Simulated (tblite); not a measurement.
## Frequency calculation of CH₉NSi₂

The run: frequency calculation of CH₉NSi₂ (ctk1d2374). Method and program: GFN2-xTB harmonic vibrations, gas phase (tblite 0.8.0).

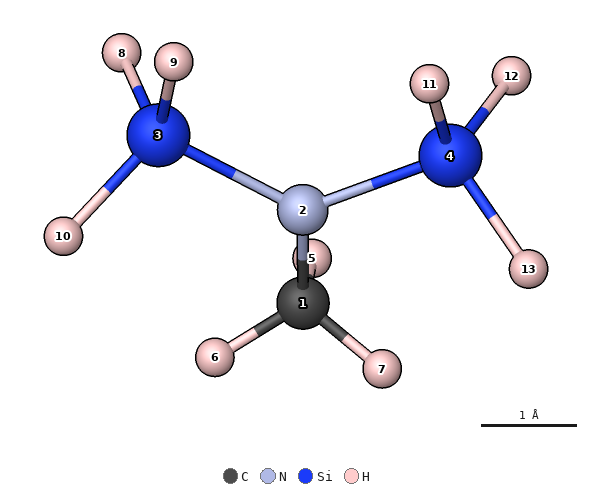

The structure (ball-and-stick view, seen at a tilt; atoms are numbered from 1 in the order of the input).

### The input
```
{"job": {"kind": "ir", "xc": "GFN2-xTB", "basis": "xTB"}, "charge": 0, "multiplicity": 1}
C     -0.253793     1.451585     0.211581
N     -0.042894     0.018291     0.234636
Si     1.605661    -0.499557     0.398889
Si    -1.360362    -0.957455    -0.335080
H     -0.064630     1.872275    -0.781446
H      0.415726     1.943041     0.917666
H     -1.281519     1.688453     0.487640
H      2.396914    -0.164347    -0.794173
H      1.572776    -1.940252     0.612472
H      2.157557     0.219076     1.551859
H     -1.042755    -2.335145     0.017905
H     -1.550925    -0.825299    -1.787242
H     -2.560532    -0.469691     0.351247
```

The first line tells a small driver script what to run in tblite; the rest is the geometry in Å.

Hardware: 1 CPU thread, shared host.

Run as:
```bash
OMP_NUM_THREADS=1 python <driver script> task.json out
```

### Log
```
mode    cm-1     km/mol
  1      85.0      1.45
  2      93.9      0.53
  3     141.0      0.03
  4     220.4      3.79
  5     244.0      0.09
  6     323.8      0.42
  7     545.9      0.78
  8     561.8     16.04
  9     571.0     20.00
 10     586.7    150.56
 11     632.9     79.71
 12     746.5      6.16
 13     764.0    387.34
 14     777.9    124.12
 15     804.1    302.23
 16     806.9    691.65
 17     829.4    165.60
 18     952.3    249.27
 19    1099.4      8.07
 20    1154.2    114.43
 21    1182.2    110.92
 22    1432.1      0.21
 23    1498.9      3.19
 24    1509.8      1.66
 25    2178.1     51.74
 26    2189.6    727.03
 27    2223.0    304.17
 28    2228.6    224.58
 29    2294.9     17.34
 30    2313.4    573.33
 31    2912.2     63.70
 32    2981.8     38.10
 33    2989.1     42.49
ZPE 238.504  H(298)-E 261.718  G(298)-E 156.657 kJ/mol  S 352.38 J/(mol K)
```

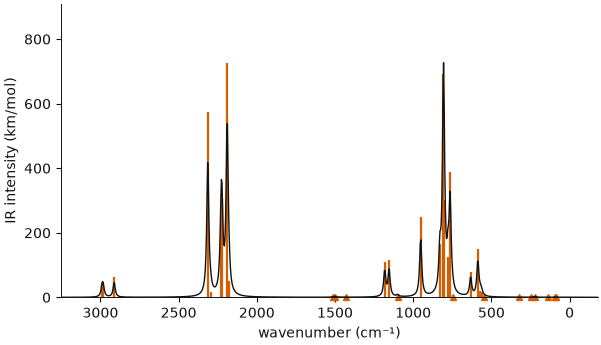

Harmonic infrared spectrum, unscaled: sticks (degenerate modes added up, dark ones marked on the axis) with a Lorentzian envelope of 16 cm⁻¹ full width, scaled to the tallest stick. 33 modes from 85 to 2989 cm⁻¹, none imaginary. The strongest line is at 2190 cm⁻¹ (727 km/mol).

### Summary

- outcome: converged
- total energy: −357.9685 eV
- zero-point energy: 57.0040 kcal/mol
- peak memory: 0.19 GiB

Timing: the GFN2-xTB harmonic vibrations run behind this (13 atoms in its input) took 0.26 s on one thread of Arm Neoverse V2. The machine was shared with other jobs, which can slow a run.
